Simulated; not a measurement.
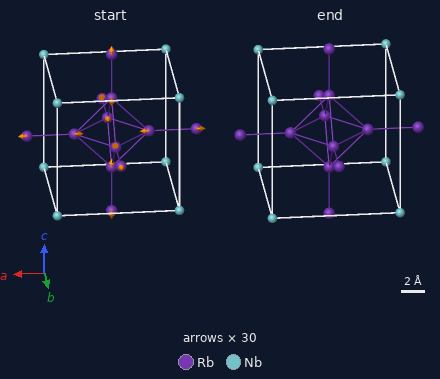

The structure of a crystal of Rb6Nb (a generated structure, set up in Pm-3m) before (left) and after (right) a relaxation, at one scale. The orange arrows give the displacements (the part carried along by the change of the cell is left out), magnified 30 times.

The picture is a ball-and-stick view of the cell of the calculation, seen from a free direction.

Method: DFT PBE, scalar-relativistic, plane waves, PAW. (plane-wave cutoff 420 eV; k-point mesh 4 × 4 × 4; occupations gaussian; smearing width 0.1 eV; no spin polarisation; cell and atoms relaxed; force threshold 0.01 eV/Å; at most 80 steps)

**Summarise the run.**

After 3 accepted moves (4 points after the start) the energy has fallen by 47.8 meV per cell of the calculation. The largest force component goes from 0.012 to 0.002 eV/Å. Pressure: 0.09 GPa at the start and 0.00 GPa at the end. At 1 point the geometry stayed and the basis and grid were re-selected for the new cell (energy shift of 0.6 meV per cell of the calculation at most each time). The largest moves relative to the cell, 0.027 Å, are those of Rb atoms. Nb stays in place. The volume changes by +14.5 %, with a = b = c 10.741 → 11.236 Å (+4.6 %). Among the contacts that change: Rb–Rb 4.183 → 4.429 Å, Rb–Rb 4.637 → 4.813 Å. The space group stays Pm-3m (No. 221). The run may lie on a higher electronic state than the lowest, so the end point isn't shown to be the ground-state structure.

Run time: the PBE cell relaxation behind this (7 atoms in its input) took 4.9 min of wall time on one thread of Intel Xeon 6975P-C (Granite Rapids), with a peak memory of 1.6 GiB. The command was `dft run input.yaml --threads 1 --pin off --max-ram 2048MiB --backend cpu --events-out ev --progress --plain --runs-dir out`. The host was shared with other jobs. The program was a development build.
